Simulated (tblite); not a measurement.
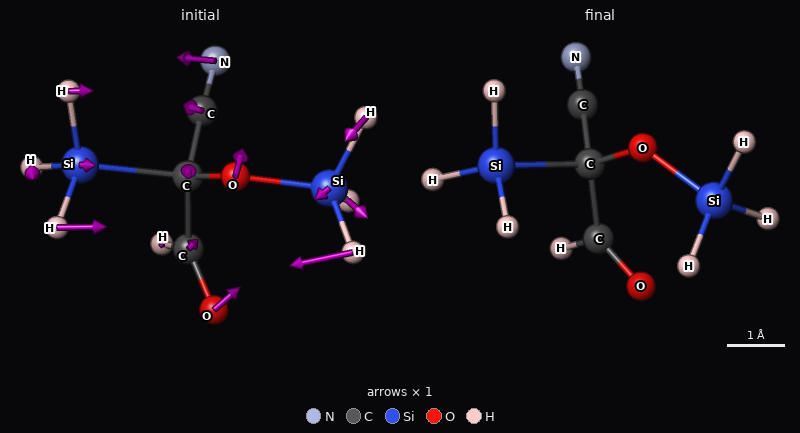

The structure of C3H7NO2Si2 before (left) and after (right) a relaxation, at one scale. The purple arrows give the displacements, at their true length.

The picture is a ball-and-stick view, seen at a tilt.

Computed with tblite, GFN2-xTB geometry optimisation, gas phase. 

Question: Summarise the run.

Answer: After 108 geometry steps the energy has fallen by 53.6 kJ/mol. The largest move after the best rigid fit is that of an H atom, 1.16 Å. By element the largest moves are H 1.16 Å, N 0.85 Å, O 0.75 Å, C 0.57 Å, Si 0.36 Å. Near-neighbour distances that change, for instance: O–Si 3.333 → 2.616 Å, C–C 1.551 → 1.471 Å, C–O 1.438 → 1.389 Å, C–C 1.476 → 1.433 Å. Among the angles between lasting bonds that change: O–Si–H 107.8° → 93.7°, Si–C–O 109.8° → 101.0°, C–O–Si 121.3° → 128.2°. Among other motions, groups turn about C–O by about 60°, O–Si by about 60°. The run took 1.3 s on 1 thread of Arm Neoverse N1, with other jobs on the host.
